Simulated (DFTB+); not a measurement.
Energy and gradient calculation, with input and output: CH₅Cl₂GeP

The run: energy and gradient calculation of CH₅Cl₂GeP, SMILES [CH3][Ge]([PH2])([Cl])[Cl]. Method and program: GFN1-xTB, R-SCC, dispersion built in (DFTB+ 25.1).

The geometry comes from this level: GFN2-xTB.

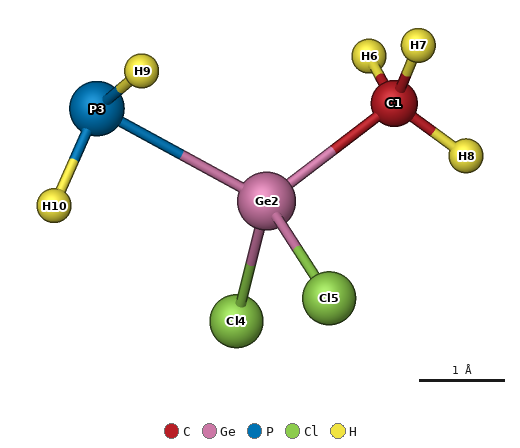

Figure 1. The structure as given in the input (ball-and-stick view, seen at a tilt; atoms are numbered from 1 in the order of the input). Sticks mark near contacts.

**The input (dftb_in.hsd)**
```
Geometry = GenFormat {
  10 C
  C Ge P Cl H
     1  1     -1.624260     -0.353740      0.204900
     2  2      0.174770      0.246590     -0.457210
     3  3      2.051530     -0.846190      0.461270
     4  4      0.172440     -0.014250     -2.583480
     5  4      0.258290      2.380350     -0.155140
     6  5     -1.746100     -1.416170      0.021590
     7  5     -1.714350     -0.162260      1.269320
     8  5     -2.403200      0.190440     -0.320490
     9  5      1.920530     -0.128050      1.645300
    10  5      2.910360      0.103280     -0.086050
}
Hamiltonian = xTB {
  Method = "GFN1-xTB"
  SCCTolerance = 0.0001
}
Analysis = {
  PrintForces = Yes
}
Options = {
  WriteResultsTag = Yes
}
InputVersion = 25.1
```

Launch command:
```bash
dftb+ > dftb.out
```

**Log**
```
|  DFTB+ development version (commit: a23bfb2)

Reading input file 'dftb_in.hsd'
Parser version: 14

--------------------------------------------------------------------------------

Processed input in HSD format written to 'dftb_pin.hsd'

Starting initialization...
--------------------------------------------------------------------------------
OpenMP threads:              1
Chosen random seed:          647425907
Current stacksize:           unlimited
Mode:                        Static calculation
Self consistent charges:     Yes
SCC-tolerance:                 0.100000E-03
Max. scc iterations:                    100
Shell resolved Hubbard:      Yes
Spin polarisation:           No
Nr. of up electrons:            16.000000
Nr. of down electrons:          16.000000
Periodic boundaries:         No
Electronic solver:           Relatively robust
Mixer:                       Broyden mixer
Mixing parameter:                  0.200000
Nr. of chrg. vec. in memory:            100
Max. SCC-cycles:                        100
tblite library version:      0.3.0
-> parametrization:          GFN1-xTB
-> repulsion:                Yes
-> dispersion:               Yes
-> halogen bonding:          Yes
-> electrostatics:           Yes
   -> isotropic:             Yes
   -> anisotropic:           No
   -> third-order:           Yes
Electronic temperature:              0.950045E-03 H      0.258520E-01 eV
Initial charges:             Set automatically (system chrg:   0.000E+00)
Included shells:             C:  s, p
                            Ge:  s, p, d
                             P:  s, p, d
                            Cl:  s, p, d
                             H:  s, s2
Extra options:
                             Mulliken analysis
                             Force calculation
Force type                   original

--------------------------------------------------------------------------------

***  Geometry step: 0

 iSCC Total electronic   Diff electronic      SCC error
    1   -0.17650428E+02    0.00000000E+00    0.12850698E+01
    2   -0.17812034E+02   -0.17650428E+02    0.89362798E+00
    3   -0.17808055E+02   -0.16160642E+00    0.53219801E+00
    4   -0.17814237E+02    0.39789937E-02    0.14642373E+00
    5   -0.17818617E+02   -0.61823142E-02    0.32542306E-01
    6   -0.17818060E+02   -0.43791108E-02    0.45134088E-01
    7   -0.17819527E+02    0.55669290E-03    0.25986287E-02
    8   -0.17819529E+02   -0.14673669E-02    0.65915834E-03
    9   -0.17819529E+02   -0.18720935E-05    0.19195276E-03
   10   -0.17819529E+02   -0.61900135E-07    0.24308204E-03
   11   -0.17819529E+02    0.24833650E-07    0.90017700E-04

Total Energy:                      -17.7349676351 H         -482.5930 eV
Extrapolated to 0K:                -17.7349676351 H         -482.5930 eV
Total Mermin free energy:          -17.7349676351 H         -482.5930 eV
Force related energy:              -17.7349676351 H         -482.5930 eV

--------------------------------------------------------------------------------
--------------------------------------------------------------------------------
--------------------------------------------------------------------------------
Missing                                +       0.01 (100.0%)       0.01 (100.0%)
Total                                  =       0.01 (100.0%)       0.01 (100.0%)
--------------------------------------------------------------------------------
```

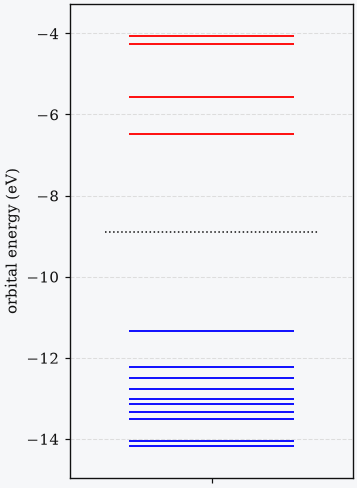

Figure 2. Orbital energies near the frontier; the dotted line parts filled from empty levels, and levels within 0.02 eV of each other stand side by side. Highest filled −11.33 eV, lowest empty −6.47 eV, 4.86 eV apart.

**Key numbers**

- outcome: converged
- Mermin free energy: −17.734968 hartree
- basis functions: 50
- largest force: 1.097 eV/Å
- HOMO: −11.33 eV
- LUMO: −6.47 eV
- dipole moment: 3.02 D
- hardware: 1 thread of Intel Xeon (Granite Rapids), 32 GiB of memory available, shared host
- peak memory: 0.073 GiB

Settings chosen away from the usual ones: scf_conv.

The DFTB+ run behind this (10 atoms in its input) needed 0.04 s of wall time on one thread of Intel Xeon 6975P-C (Granite Rapids). The machine was shared with other jobs.
